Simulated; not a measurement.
# Run report: HfH2OF4, geometry relaxation (part 2 of 2)

The same run, continued: HfH2OF4; RKS PBE/def2-SVP. The input holds or restrains some coordinates. It belongs to a series of runs on one base structure; here: pulled along the bonds that form and break, towards end B.

Geometry of the input (Å):
```
Hf 0.0000  0.0000  0.0000
O  0.0000  0.0000  2.4200
H  -0.9095  -0.2814  2.7571
F  1.8671  0.0000  -0.6593
F  -0.9326  1.6157  -0.6593
F  -0.9326  -1.6157  -0.6593
F  1.1900  -1.8071  0.7189
H  0.7700  -1.1692  1.8915
```

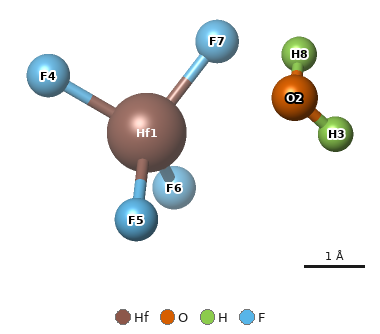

**Figure 1.** The geometry at step 7 of the log (ball-and-stick view, seen at a tilt; atoms are numbered from 1 in the order of the input).

Output, continued
```
relax step  14: F+E_penalty+E_count = -14241.55946646 eV  Δ(F+E_penalty+E_count) = -2.973e-2 eV  max|allowed force component| = 8.802e-1 eV/Å  E_restraint = 0.01442337 eV  max|allowed force component, restraints' pulls added| = 5.488e-2 eV/Å  Δτ_max = 0.1292 Å  (34 SCF iters, accepted)
  distance Hf 0 - F 6 = 1.9620 Å
  distance H 7 - O 1 = 0.9916 Å
  distance Hf 0 - O 1 = 3.2528 Å
  distance H 7 - F 6 = 2.1225 Å
1165 factors; their error is unknown
mean field evaluation 128: about -14241.5595 eV, gradient 3.8e-4 eV
mean field -14241.55946646 eV, -523.3676571165 hartree, gradient 5.6e-6 eV, S^2 0.000000; 1 other end points of the search recorded, 0 dependent functions left out
the calculation of the forces begins
reference -14241.55954027 eV, -523.3676598292 hartree; 29, 29 occupied and 83, 83 virtual orbitals, 1165 factors
Total energy: -14241.55954027 eV, -523.3676598292 hartree
Atom 0 at     0.439721    -0.225261    -0.430618 Å, force     0.149059    -0.217344     0.880227 eV/Å
Atom 1 at    -0.538006    -0.296985     2.670948 Å, force     0.634554    -0.171520    -0.477290 eV/Å
Atom 2 at    -1.144589    -1.023644     2.904808 Å, force     0.008748    -0.030975    -0.014391 eV/Å
Atom 3 at     1.432217    -0.378329    -2.055420 Å, force     0.006858    -0.009131    -0.012721 eV/Å
Atom 4 at     0.024596     1.636546    -0.266873 Å, force     0.007183     0.002299     0.005305 eV/Å
Atom 5 at    -1.124177    -1.308384    -0.670806 Å, force    -0.007144     0.003830    -0.002372 eV/Å
Atom 6 at     1.606257    -0.936460     0.977555 Å, force    -0.264115     0.205943    -0.445977 eV/Å
Atom 7 at     0.356380    -0.725183     2.680005 Å, force    -0.535142     0.216900     0.067219 eV/Å
Dipole moment:    -0.034058    -0.333654     0.295016 e Å
```

Trajectory as extended XYZ (Å, eV, eV/Å), 14 frames, from step=1 to step=14
```
8
Properties=species:S:1:pos:R:3:forces:R:3 step=1 energy=-14239.08663
Hf    0.0000    0.0000    0.0000    1.7419  -2.3171   0.4214
O     0.0000    0.0000    2.4200    0.0820  -1.8311  -2.8880
H    -0.9095   -0.2814    2.7571    1.2292   0.0741  -0.3390
F     1.8671    0.0000   -0.6593   -1.8326   1.2179  -0.0990
F    -0.9326    1.6157   -0.6593    0.5867  -1.0768   0.4977
F    -0.9326   -1.6157   -0.6593    0.1215   1.9756   0.2206
F     1.1900   -1.8071    0.7189   -1.5019   1.7694   3.1069
H     0.7700   -1.1692    1.8915   -0.4267   0.1880  -0.9204
8
Properties=species:S:1:pos:R:3:forces:R:3 step=2 energy=-14238.95962
Hf    0.0471   -0.0674   -0.1543    1.1924  -1.4208   2.0680
O     0.0530   -0.0764    2.5577    1.0391  -2.1294  -3.3290
H    -0.9069   -0.2858    2.7584    1.0843  -0.4101  -0.1432
F     1.8673    0.0151   -0.6724    0.0743   1.3692  -1.1509
F    -0.9233    1.5992   -0.6548    0.5955  -1.0650   0.3755
F    -0.9409   -1.6095   -0.6672   -0.8150   0.4915  -0.7015
F     1.1705   -1.7846    0.6235   -1.4046   1.4725   1.9333
H     0.6855   -1.0482    2.0187   -1.7660   1.6921   0.9477
8
Properties=species:S:1:pos:R:3:forces:R:3 step=3 energy=-14239.23187
Hf    0.0877   -0.1241   -0.2593    0.5072  -0.5422   2.4045
O     0.0891   -0.1278    2.6553    0.5211  -1.2960  -2.6284
H    -0.8934   -0.2968    2.7582    1.2013  -0.4876  -0.0706
F     1.8841    0.0372   -0.6993    1.4092   1.5155  -1.6452
F    -0.9129    1.5813   -0.6495    0.7012  -1.2343   0.4129
F    -0.9607   -1.6136   -0.6859   -1.4688  -0.4286  -1.1219
F     1.1516   -1.7668    0.5247   -1.2530   1.1461   1.3256
H     0.6069   -0.9472    2.1655   -1.6182   1.3270   1.3231
8
Properties=species:S:1:pos:R:3:forces:R:3 step=4 energy=-14239.79325
Hf    0.1415   -0.1896   -0.3722    0.3118  -0.3719   1.4323
O     0.1027   -0.1444    2.7790   -0.6905   0.8681  -0.9725
H    -0.8697   -0.3215    2.7786    0.6313  -0.2847   0.1543
F     1.9522    0.1223   -0.8145    0.5328   0.9002  -1.2497
F    -0.8731    1.5132   -0.6291    0.5547  -0.9636   0.4335
F    -1.0409   -1.6271   -0.7712   -0.7750   0.0753  -0.9391
F     1.0949   -1.7156    0.4940   -0.6276   0.6202   1.1288
H     0.5447   -0.8949    2.3451    0.0625  -0.8436   0.0122
8
Properties=species:S:1:pos:R:3:forces:R:3 step=5 energy=-14240.41195
Hf    0.1883   -0.2384   -0.4229    0.5094  -0.7488   1.0980
O     0.0750   -0.0971    2.8024    0.1523  -0.4178  -1.2691
H    -0.8728   -0.3472    2.8457    0.2432  -0.1356   0.1647
F     1.9649    0.1957   -0.9944   -0.1885   0.2233  -0.8067
F    -0.8205    1.4278   -0.5739    0.1912  -0.3185   0.4205
F    -1.0926   -1.5874   -0.9179   -0.0279   0.3213  -0.6807
F     1.0694   -1.6913    0.5925   -0.4761   0.6796   0.6862
H     0.5408   -0.9198    2.4780   -0.4036   0.3964   0.3871
8
Properties=species:S:1:pos:R:3:forces:R:3 step=6 energy=-14240.86637
Hf    0.2296   -0.2865   -0.4545    0.3631  -0.5627   1.0427
O     0.0455   -0.0541    2.7766    0.2275  -1.2540  -0.9331
H    -0.8780   -0.3675    2.9044    0.2311   0.1503   0.1121
F     1.9378    0.2077   -1.1875   -0.3909  -0.0691  -0.5068
F    -0.7825    1.3733   -0.4615    0.2146  -0.3200   0.3786
F    -1.0850   -1.5463   -1.0892    0.2843   0.3052  -0.4599
F     1.0536   -1.6579    0.7057   -0.4367   0.6824   0.1571
H     0.5312   -0.9263    2.6155   -0.4930   1.0678   0.2094
8
Properties=species:S:1:pos:R:3:forces:R:3 step=7 energy=-14241.17106
Hf    0.2652   -0.3293   -0.4494    0.1853  -0.2654   0.4506
O     0.0087   -0.0238    2.7824    0.0531  -1.1098  -0.6404
H    -0.8946   -0.3712    2.9592    0.1872   0.2791   0.0562
F     1.8825    0.1822   -1.3728   -0.5729  -0.1955  -0.0987
F    -0.7413    1.3244   -0.3112    0.2602  -0.3911   0.2756
F    -1.0314   -1.5111   -1.2572    0.4496   0.3701  -0.1239
F     1.0524   -1.6456    0.7798   -0.3085   0.5172  -0.0091
H     0.5109   -0.8832    2.6788   -0.2540   0.7953   0.0898
8
Properties=species:S:1:pos:R:3:forces:R:3 step=8 energy=-14241.34725
Hf    0.2925   -0.3589   -0.4639    0.0994  -0.1549   0.4846
O    -0.0221   -0.0176    2.7544   -0.1248  -1.0204  -0.1888
H    -0.9134   -0.3379    3.0322    0.3609   0.3182  -0.0903
F     1.8060    0.1433   -1.5464   -0.4022  -0.1429   0.1253
F    -0.7005    1.2740   -0.1578    0.2423  -0.3697   0.0518
F    -0.9456   -1.4797   -1.4194    0.2954   0.2505   0.0627
F     1.0446   -1.6083    0.8538   -0.1897   0.3773  -0.3768
H     0.4909   -0.8727    2.7567   -0.2812   0.7419  -0.0686
8
Properties=species:S:1:pos:R:3:forces:R:3 step=9 energy=-14241.40855
Hf    0.3270   -0.3740   -0.4815    0.2184  -0.1758   0.7965
O    -0.1410   -0.0622    2.7261    0.1545  -0.5721  -0.2125
H    -0.9591   -0.3340    3.1904    0.1666   0.0662  -0.0942
F     1.7103    0.0862   -1.7124    0.0554   0.0069  -0.0681
F    -0.5682    1.2752   -0.0947    0.0048   0.0429   0.0141
F    -0.9180   -1.4571   -1.4370   -0.1151  -0.1043  -0.0512
F     1.1783   -1.5158    0.8689   -0.1458   0.2582  -0.3725
H     0.4231   -0.8761    2.7498   -0.3388   0.4780  -0.0122
8
Properties=species:S:1:pos:R:3:forces:R:3 step=10 energy=-14241.43843
Hf    0.3732   -0.3479   -0.4799    0.2230  -0.2595   0.6266
O    -0.2688   -0.1128    2.7093    0.2848  -0.5840  -0.2983
H    -1.0331   -0.4428    3.2249    0.1936   0.0275  -0.1384
F     1.6479    0.0093   -1.8628   -0.0650  -0.0415   0.0806
F    -0.4078    1.3571   -0.0948    0.0406   0.0367  -0.0079
F    -0.9680   -1.4593   -1.2743   -0.0037   0.0093   0.0697
F     1.3353   -1.3925    0.8801   -0.2323   0.3417  -0.4047
H     0.3738   -0.8688    2.7071   -0.4411   0.4699   0.0724
8
Properties=species:S:1:pos:R:3:forces:R:3 step=11 energy=-14241.44938
Hf    0.4035   -0.3122   -0.4828    0.0010  -0.4422   0.4621
O    -0.3827   -0.1756    2.6821    0.7786  -0.9118  -0.2378
H    -1.1008   -0.6052    3.1971    0.3403   0.0664  -0.2279
F     1.6048   -0.0817   -1.9717   -0.2896  -0.0945   0.3504
F    -0.2566    1.4576   -0.1335    0.1262  -0.1873  -0.0464
F    -1.0379   -1.4529   -1.0939    0.4284   0.3631   0.2155
F     1.4379   -1.2579    0.9037   -0.3174   0.4239  -0.5667
H     0.3842   -0.8297    2.7086   -1.0673   0.7824   0.0508
8
Properties=species:S:1:pos:R:3:forces:R:3 step=12 energy=-14241.52795
Hf    0.4196   -0.2766   -0.4679    0.2238  -0.1654   0.8228
O    -0.4515   -0.2361    2.6673    0.4935  -0.4441  -0.3508
H    -1.1359   -0.7798    3.1060    0.1177   0.0511  -0.1064
F     1.5313   -0.2140   -2.0245   -0.0629  -0.0342   0.0569
F    -0.1247    1.5384   -0.1906    0.0327  -0.0163  -0.0170
F    -1.0734   -1.3957   -0.9062   -0.0097   0.0011   0.0239
F     1.5260   -1.0874    0.9360   -0.2410   0.2362  -0.4648
H     0.3609   -0.8066    2.6894   -0.5541   0.3716   0.0355
8
Properties=species:S:1:pos:R:3:forces:R:3 step=13 energy=-14241.52974
Hf    0.4295   -0.2550   -0.4373    0.1654  -0.1980   0.6718
O    -0.4752   -0.2348    2.6884   -0.1345  -1.0893  -0.2194
H    -1.1673   -0.9066    2.9547    0.7976   0.7216  -0.3017
F     1.4744   -0.2873   -2.0452   -0.1203  -0.0123   0.1757
F    -0.0578    1.5849   -0.2041    0.0455  -0.0936  -0.0230
F    -1.0991   -1.3716   -0.7773    0.1190   0.1033   0.0658
F     1.5821   -1.0219    0.9548   -0.2957   0.2314  -0.4582
H     0.3658   -0.7653    2.6756   -0.5770   0.3369   0.0890
8
Properties=species:S:1:pos:R:3:forces:R:3 step=14 energy=-14241.55947
Hf    0.4397   -0.2253   -0.4306    0.1491  -0.2173   0.8802
O    -0.5380   -0.2970    2.6709    0.6346  -0.1715  -0.4773
H    -1.1446   -1.0236    2.9048    0.0087  -0.0310  -0.0144
F     1.4322   -0.3783   -2.0554    0.0069  -0.0091  -0.0127
F     0.0246    1.6365   -0.2669    0.0072   0.0023   0.0053
F    -1.1242   -1.3084   -0.6708   -0.0071   0.0038  -0.0024
F     1.6063   -0.9365    0.9776   -0.2641   0.2059  -0.4460
H     0.3564   -0.7252    2.6800   -0.5351   0.2169   0.0672
```

Results in brief

```csv
quantity,value
outcome,converged under the restraints of the input
total energy,−14241.5595 eV
mean-field energy,−14241.5595 eV
"largest force (length of the vector) at the end, held atoms and coordinates included",0.919 eV/Å
hardware,"2 threads of Arm Neoverse V2, 24 GiB of memory available, shared host"
wall time,40 s (CPU time 77 s)
peak memory,0.21 GiB
```
